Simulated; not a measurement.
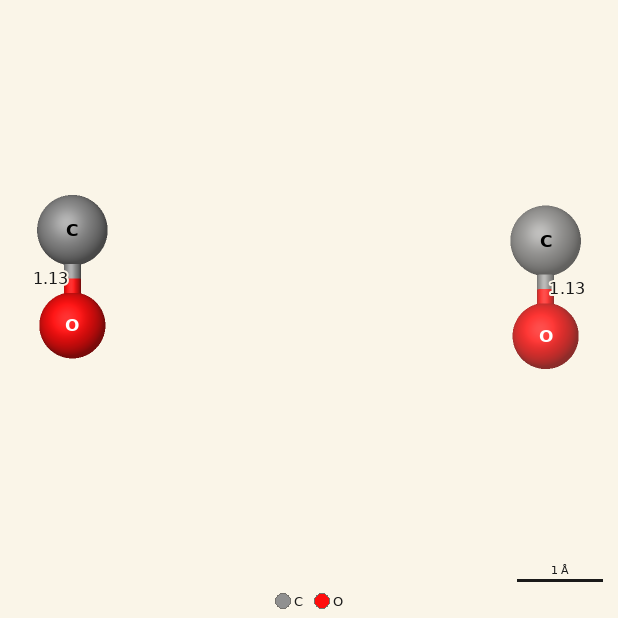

Charge +1, doublet. Geometry: a fixed input geometry, not necessarily a minimum. Basis: cc-pVDZ. Computed at fixed atoms with the program. R, U and RO name restricted, unrestricted and restricted open-shell orbitals; core potentials come with def2 and Stuttgart sets past Kr, some runs use density fitting (about 1 meV), and each entry rests on the lowest determinant that the runs found.

```xyz
4
charge 1, multiplicity 2
C     0.0000    0.6450    0.0000
O     0.0000   -0.4830    0.0000
C     0.0000    0.6450    6.0000
O     0.0000   -0.4830    6.0000
```

Give total energies (hartree), correlation energies and ⟨S²⟩ of the determinant for RO-CCSD(T) (4 frozen); U-CCSD(T) (4 frozen).

```csv
method,energy (Eh),correlation (mEh),⟨S²⟩
U-CCSD(T) (4 frozen),-225.6084,-589.8,1.00
RO-CCSD(T) (4 frozen),-225.6096,-603.2,0.75
```
